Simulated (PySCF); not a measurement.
**BGeH3ClF (SMILES F[B](Cl)[GeH3]): HF/ANO-RCC-VTZP (sfX2C)**

Aim: the vertical singlet–triplet gap of BGeH3ClF at HF/ANO-RCC-VTZP (sfX2C), from 2 runs. Input form: a Python script.

The results are computed with PySCF 2.14.0.

### 1 The system as given

BGeH3ClF has 7 atoms, charge 0, and is taken as a singlet. SMILES: `F[B](Cl)[GeH3]`. The shape is that of a PBE0-D4/def2-TZVP optimisation.

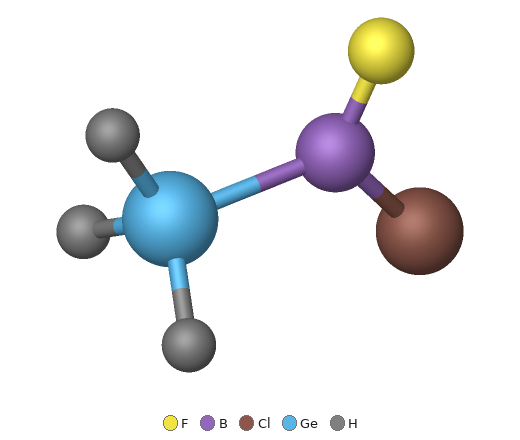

The structure, seen from a chosen angle (fluorine yellow, boron purple, chlorine brown, germanium blue, hydrogen grey).

### 2 A single-point energy at HF/ANO-RCC-VTZP (sfX2C)

File run.py:

```python
# F[B](Cl)[GeH3]
from pyscf import gto

system = gto.M(
    atom=[
    ('F', (1.459300, -1.647100, 0.372000)),
    ('B', (0.276900, -1.076100, 0.436100)),
    ('Cl', (-0.998600, -1.967600, 1.242900)),
    ('Ge', (-0.084700, 0.798500, -0.374700)),
    ('H', (1.173300, 1.386400, -1.030300)),
    ('H', (-0.565600, 1.746300, 0.734800)),
    ('H', (-1.199400, 0.691500, -1.426500)),
],
    basis='ano-rcc-vtzp',
    verbose=4,
    max_memory=1860,
)

mf = system.RHF()
mf = mf.sfx2c1e()
mf.conv_tol = 1e-10
mf.kernel()
if not mf.converged:
    mf = mf.newton().run(mf.mo_coeff, mf.mo_occ)

etot = mf.e_tot
print(f'total energy: {etot:.8f} hartree')
```

On the command line:

```
OMP_NUM_THREADS=1 python run.py
```

Standard output:

```text
PySCF version 2.14.0

[INPUT] num. atoms = 7
[INPUT] num. electrons = 66
[INPUT] charge = 0
[INPUT] spin (= nelec alpha-beta = 2S) = 0
[INPUT] symmetry False subgroup None
[INPUT] Mole.unit = angstrom
[INPUT] Symbol           X                Y                Z      unit          X                Y                Z       unit  Magmom
[INPUT]  1 F      1.459300000000  -1.647100000000   0.372000000000 AA    2.757677333578  -3.112567899771   0.702978118338 Bohr   0.0
[INPUT]  2 B      0.276900000000  -1.076100000000   0.436100000000 AA    0.523265163892  -2.033534282644   0.824109562923 Bohr   0.0
[INPUT]  3 Cl    -0.998600000000  -1.967600000000   1.242900000000 AA   -1.887080507991  -3.718225122694   2.348740600222 Bohr   0.0
[INPUT]  4 Ge    -0.084700000000   0.798500000000  -0.374700000000 AA   -0.160059802751   1.508946310465  -0.708080378875 Bohr   0.0
[INPUT]  5 H      1.173300000000   1.386400000000  -1.030300000000 AA    2.217215661952   2.619916299097  -1.946984826139 Bohr   0.0
[INPUT]  6 H     -0.565600000000   1.746300000000   0.734800000000 AA   -1.068829096054   3.300028731328   1.388570756330 Bohr   0.0
[INPUT]  7 H     -1.199400000000   0.691500000000  -1.426500000000 AA   -2.266537513803   1.306745615137  -2.695694316692 Bohr   0.0

nuclear repulsion = 299.744737186458
number of shells = 25
number of NR pGTOs = 541
number of NR cGTOs = 179
basis = ano-rcc-vtzp
ecp = {}

******** <class 'pyscf.x2c.sfx2c1e.sfX2C1eRHF'> ********
method = sfX2C1eRHF
initial guess = minao
damping factor = 0
level_shift factor = 0
DIIS = <class 'pyscf.scf.diis.CDIIS'>
diis_start_cycle = 1
diis_space = 8
diis_damp = 0
SCF conv_tol = 1e-10
SCF conv_tol_grad = None
SCF max_cycles = 50
direct_scf = True
direct_scf_tol = 1e-13

******** <class 'pyscf.x2c.sfx2c1e.SpinFreeX2CHelper'> ********
approx = 1e
xuncontract = 1
Set gradient conv threshold to 1e-05
Initial guess from minao.
init E= -2684.41667530535
  HOMO = -0.305790245302369  LUMO = 0.0313764157461825  gap/eV = 9.17477
cycle= 1 E= -2684.06469673783  delta_E= 0.352  |g|= 0.558  |ddm|= 3.11
  HOMO = -0.449681483365298  LUMO = 0.0259153889372858  gap/eV = 12.94165
cycle= 2 E= -2684.12752417689  delta_E= -0.0628  |g|= 0.356  |ddm|= 0.83
  HOMO = -0.424661827385155  LUMO = 0.0482087753300213  gap/eV = 12.86746
cycle= 3 E= -2684.14744294321  delta_E= -0.0199  |g|= 0.0556  |ddm|= 0.247
  HOMO = -0.421352439371413  LUMO = 0.0509211905366271  gap/eV = 12.85122
cycle= 4 E= -2684.14861428844  delta_E= -0.00117  |g|= 0.0221  |ddm|= 0.115
  HOMO = -0.424069795930832  LUMO = 0.0509808369197327  gap/eV = 12.92679
cycle= 5 E= -2684.14874882496  delta_E= -0.000135  |g|= 0.00585  |ddm|= 0.0347
  HOMO = -0.424772368261898  LUMO = 0.0508714020376644  gap/eV = 12.94293
cycle= 6 E= -2684.14876020335  delta_E= -1.14e-05  |g|= 0.00223  |ddm|= 0.00897
  HOMO = -0.424728202986076  LUMO = 0.050880214044053  gap/eV = 12.94196
cycle= 7 E= -2684.14876186449  delta_E= -1.66e-06  |g|= 0.000693  |ddm|= 0.00325
  HOMO = -0.424737564828307  LUMO = 0.0508854660334244  gap/eV = 12.94236
cycle= 8 E= -2684.14876209145  delta_E= -2.27e-07  |g|= 0.000185  |ddm|= 0.00117
  HOMO = -0.424727362734764  LUMO = 0.0508882820831467  gap/eV = 12.94216
cycle= 9 E= -2684.14876211825  delta_E= -2.68e-08  |g|= 4.81e-05  |ddm|= 0.000456
  HOMO = -0.424729454493121  LUMO = 0.0508884414560331  gap/eV = 12.94222
cycle= 10 E= -2684.1487621201  delta_E= -1.85e-09  |g|= 1.38e-05  |ddm|= 0.000133
  HOMO = -0.424727162167144  LUMO = 0.0508887028878497  gap/eV = 12.94217
cycle= 11 E= -2684.14876212023  delta_E= -1.22e-10  |g|= 3.89e-06  |ddm|= 3.58e-05
  HOMO = -0.424727662835418  LUMO = 0.0508886929917765  gap/eV = 12.94218
cycle= 12 E= -2684.14876212024  delta_E= -1.82e-11  |g|= 1.06e-06  |ddm|= 1.13e-05
  HOMO = -0.424727560608668  LUMO = 0.0508886950734926  gap/eV = 12.94218
Extra cycle  E= -2684.14876212024  delta_E= -9.09e-13  |g|= 5.77e-07  |ddm|= 1.88e-06
converged SCF energy = -2684.14876212024
total energy: -2684.14876212 hartree
```

Wall time 1.7 min (1 thread of Arm Neoverse V1, shared host); peak memory 1.2 GiB.

### 3 The triplet

File run.py:

```python
from pyscf import gto, scf

mol = gto.M(
    atom='''
F      2.757677    -3.112568     0.702978
B      0.523265    -2.033534     0.824110
Cl    -1.887081    -3.718225     2.348741
Ge    -0.160060     1.508946    -0.708080
H      2.217216     2.619916    -1.946985
H     -1.068829     3.300029     1.388571
H     -2.266538     1.306746    -2.695694
''',
    max_memory=1860,
    basis='ano-rcc-vtzp',
    unit='bohr',
    spin=2,
    charge=0,
    verbose=3,
)

hf = scf.UHF(mol)
hf = hf.sfx2c1e()
hf.conv_tol = 1e-10
hf.kernel()
if not hf.converged:
    hf = hf.newton().run(hf.mo_coeff, hf.mo_occ)

e_tot = hf.e_tot
print('Final energy', e_tot)
```

On the command line:

```
OMP_NUM_THREADS=1 python run.py
```

Standard output:

```text
WARN: HOMO 0.0313763830828083 >= LUMO -0.30579029031083

converged SCF energy = -2683.97609260384  <S^2> = 2.013793  2S+1 = 3.0091813
Final energy -2683.9760926038407
```

Run time: 2 min. Hardware: 1 thread of Arm Neoverse V1, shared host; peak memory 1.2 GiB.

### 4 Summary of results

Level: HF/ANO-RCC-VTZP (sfX2C).

```
                                        quantity           value
                           singlet: total energy  -2684.14876 Eh
                          singlet: dipole moment          0.85 D
                            singlet: HOMO energy       -11.56 eV
                            singlet: LUMO energy         1.38 eV
                          singlet: HOMO–LUMO gap        12.94 eV
                           triplet: total energy  -2683.97609 Eh
                          triplet: dipole moment          3.71 D
     triplet: HOMO energy (highest over α and β)        -6.90 eV
      triplet: LUMO energy (lowest over α and β)        -2.33 eV
                                   triplet: ⟨S²⟩           2.014
vertical energy of the triplet above the singlet        4.699 eV
```

At this shape the triplet lies 4.70 eV (453 kJ/mol) above the singlet.
